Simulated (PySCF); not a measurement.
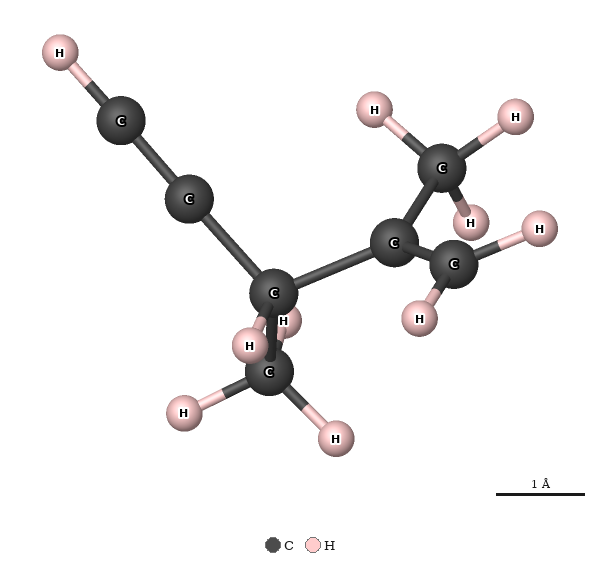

Fig. 1: The structure (ball-and-stick view, seen at a tilt). Bond lengths as drawn: C–C 1.20 to 1.53 Å and C–H 1.05 to 1.10 Å.

## Run report: C₇H₁₀, NMR shielding calculation

System: C₇H₁₀.
Method: GIAO PBE0/pcSseg-1 NMR shielding, non-relativistic, gas phase (PySCF 2.14.0).

The geometry comes from this level: GFN2-xTB, NEB image 8 of 0 to 8. It belongs to a series of runs on one base structure; here: NEB image 8 of 0 to 8. Figures and captions count atoms from 1; the log counts them from 0 in places.

**Log**
```
coarse grid: 13808 points
cycle   1  E = -272.1968602801  dE =  7.953e-01  |g| = 4.626e-01  |ddm| = 3.723e+00
cycle   2  E = -272.2059422431  dE = -9.082e-03  |g| = 4.315e-01  |ddm| = 9.271e-01
cycle   3  E = -272.2537456464  dE = -4.780e-02  |g| = 4.298e-02  |ddm| = 4.028e-01
cycle   4  E = -272.2538388119  dE = -9.317e-05  |g| = 3.821e-02  |ddm| = 6.921e-02
cycle   5  E = -272.2541825215  dE = -3.437e-04  |g| = 1.037e-02  |ddm| = 3.719e-02
cycle   6  E = -272.2542063098  dE = -2.379e-05  |g| = 2.976e-03  |ddm| = 9.769e-03
cycle   7  E = -272.2542083174  dE = -2.008e-06  |g| = 9.802e-04  |ddm| = 2.860e-03
final grid: 132176 points
cycle   8  E = -272.2990352529  dE = -4.564e-05  |g| = 8.191e-03  |ddm| = 4.761e-02
cycle   9  E = -272.2990294321  dE =  5.821e-06  |g| = 9.491e-03  |ddm| = 1.689e-02
cycle  10  E = -272.2990520860  dE = -2.265e-05  |g| = 2.116e-03  |ddm| = 9.901e-03
cycle  11  E = -272.2990531586  dE = -1.073e-06  |g| = 3.792e-04  |ddm| = 1.841e-03
cycle  12  E = -272.2990531826  dE = -2.395e-08  |g| = 2.156e-04  |ddm| = 4.196e-04
cycle  13  E = -272.2990531936  dE = -1.105e-08  |g| = 4.317e-05  |ddm| = 1.722e-04
cycle  14  E = -272.2990531941  dE = -4.632e-10  |g| = 8.796e-06  |ddm| = 4.821e-05
```

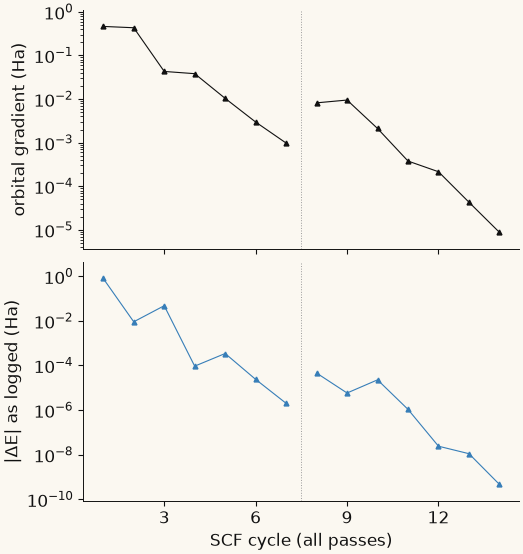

Fig. 2: Convergence of the self-consistent field: orbital gradient and size of the energy change against the SCF cycle. The dotted line marks the change from a coarse to the final integration grid. The first 7 cycles use a coarse grid, the final grid takes over at cycle 8, and the field converges after 14 cycles in all.

```
converged SCF energy = -272.2990531941

GIAO shielding tensors (ppm)
atom      isotropic    diamagn.    paramagn.     s11        s22        s33       span
  0 C      110.568     258.134    -147.566     38.224     47.167    246.311    208.087
  1 C       94.919     266.392    -171.474     -9.798     -2.065    296.619    306.418
  2 C      149.015     240.345     -91.330    137.498    146.137    163.409     25.910
  3 C      163.871     246.780     -82.909    145.696    159.931    185.986     40.289
  4 C       31.254     260.473    -229.219    -93.333     32.575    154.519    247.852
  5 C       69.228     251.093    -181.865    -31.169     96.834    142.018    173.187
  6 C      167.253     246.305     -79.052    156.367    159.150    186.242     29.876
  7 H       30.157      34.603      -4.446     24.915     25.213     40.344     15.429
  8 H       28.494      30.761      -2.267     25.688     26.703     33.090      7.402
  9 H       30.220      28.541       1.679     26.318     27.816     36.525     10.207
 10 H       30.810      29.661       1.149     26.791     28.317     37.322     10.531
 11 H       30.225      29.809       0.416     26.614     29.906     34.154      7.539
 12 H       26.647      30.457      -3.809     23.876     24.998     31.068      7.191
 13 H       26.552      31.163      -4.611     23.227     25.192     31.236      8.009
 14 H       29.811      29.438       0.373     25.523     28.726     35.184      9.661
 15 H       29.341      30.039      -0.698     24.450     30.154     33.419      8.968
 16 H       29.951      29.947       0.004     25.987     28.360     35.505      9.518
```

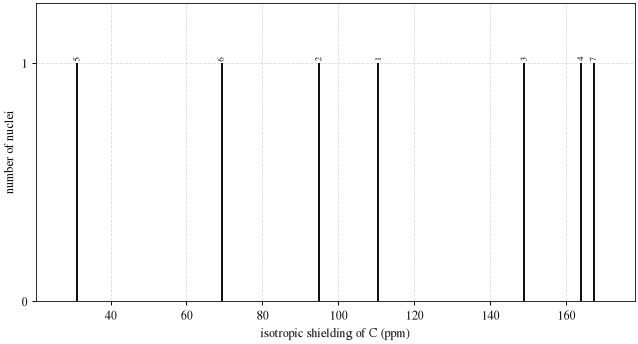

Fig. 3: Isotropic shieldings of the carbon nuclei in this fixed geometry, labelled by atom number; shielding grows to the right, so chemical shift grows to the left. The least shielded is C5 (31.3 ppm), the most shielded C7 (167.3 ppm).

This output came from the following input.

**Input**
```
{"job": {"kind": "nmr", "xc": "PBE0", "basis": "pcSseg-1", "pop": false}, "charge": 0, "multiplicity": 1}
C     -1.601600     1.687100    -1.269500
C     -1.120900     1.125800    -0.328200
C     -0.523600     0.428200     0.799200
C     -1.378100    -0.788300     1.181300
C      0.897000     0.029700     0.456500
C      1.925100     0.500700     1.142200
C      1.060200    -0.923400    -0.687400
H     -2.029700     2.190100    -2.084600
H     -0.498500     1.121500     1.648800
H     -2.360200    -0.462900     1.517300
H     -0.897200    -1.340300     1.986300
H     -1.510900    -1.449700     0.328900
H      2.938700     0.222900     0.905700
H      1.800500     1.180100     1.968800
H      0.796700    -1.934700    -0.377000
H      0.406500    -0.641500    -1.511200
H      2.089200    -0.933500    -1.037500
```

The first line tells a small driver script what to run in PySCF; the rest is the geometry in Å.

Launch command:
```bash
OMP_NUM_THREADS=1 python <driver script> task.json out
```

**Results in brief**

| quantity | value |
| --- | --- |
| outcome | converged |
| total energy | −272.299053 hartree |
| HOMO | −7.30 eV |
| LUMO | 0.30 eV |
| dipole moment | 0.66 D |
| isotropic shielding, C | 31.3 to 167.3 ppm |
| isotropic shielding, H | 26.6 to 30.8 ppm |
| hardware | 1 CPU thread, shared host |
| wall time | 58 s |
| peak memory | 0.79 GiB |

Hardware used: one thread of Intel Xeon at 2.5 GHz. The machine was shared with other jobs.
